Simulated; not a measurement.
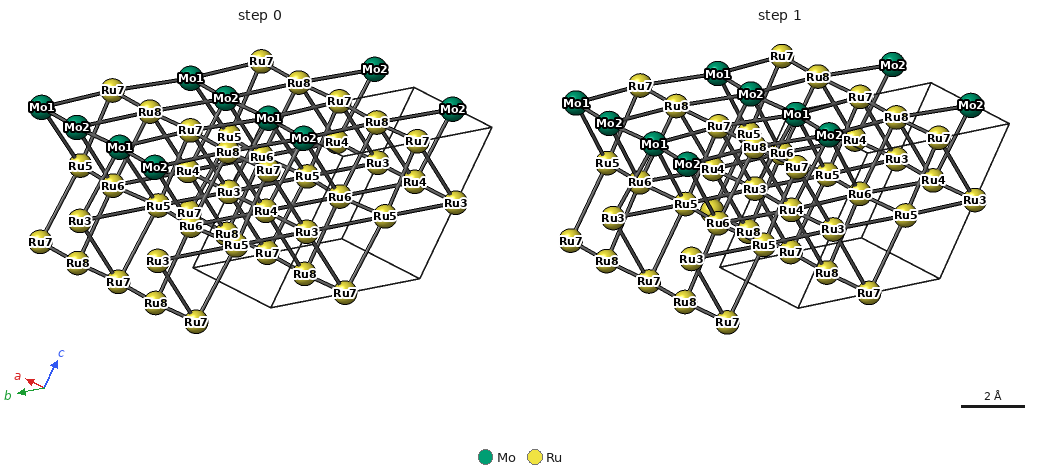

The structure of crystalline MoRu₃ (a generated structure, set up in P1) (coarse preliminary run) before (left) and after (right) a relaxation, at one scale.

Style: ball-and-stick. Shown: the cell of the calculation, repeated 2 × 2 × 1 with one cell outlined, from a free direction.

Level of theory: DFT PBE, scalar-relativistic, plane waves, PAW. Settings: plane-wave cutoff 420 eV; k-point mesh 6 × 6 × 6; occupations gaussian; smearing width 0.2 eV; no spin polarisation; cell and atoms relaxed; force threshold 0.025 eV/Å; at most 60 steps.

### What changed between the two?

The run was cut off at its time limit before the relaxation converged, so the last structure is only a point on the way. The largest moves relative to the cell, 0.15 Å, are those of Mo1 and Mo2. Mo2 goes roughly along [−3 1 1]. Largest moves by element: Mo 0.15 Å, Ru 0.08 Å. Cell: a 4.776 → 4.809 Å (+0.7 %), b 5.642 → 5.376 Å (−4.7 %), c 5.371 → 5.444 Å (+1.4 %), α 120.6° → 119.8°, β 89.4° → 88.9°, γ 90.8° → 91.0°. Volume −1.9 %. Among the contacts that change: Ru3–Ru5 2.950 → 2.743 Å, Ru4–Ru6 2.866 → 2.677 Å, Mo2–Ru8 2.810 → 2.666 Å, Mo1–Ru7 2.888 → 2.767 Å. The space group stays P1 (No. 1). After 1 geometry step the energy has fallen by 71.9 meV per atom. Largest force component: 0.69 eV/Å at the start, 1.2 eV/Å at the end. Pressure: 0.59 GPa at the start and 2.75 GPa at the end.

The PBE cell relaxation behind this (8 atoms in its input) was stopped at its time limit after 2.8 min of wall time on one thread of Intel Xeon Platinum 8488C (Sapphire Rapids), with a peak memory of 0.99 GiB. Launch command: `dft run input.yaml --threads 1 --pin off --max-ram 2560MiB --backend cpu --events-out ev --progress --plain --runs-dir out`. The host was shared with other jobs. The program was a development build.
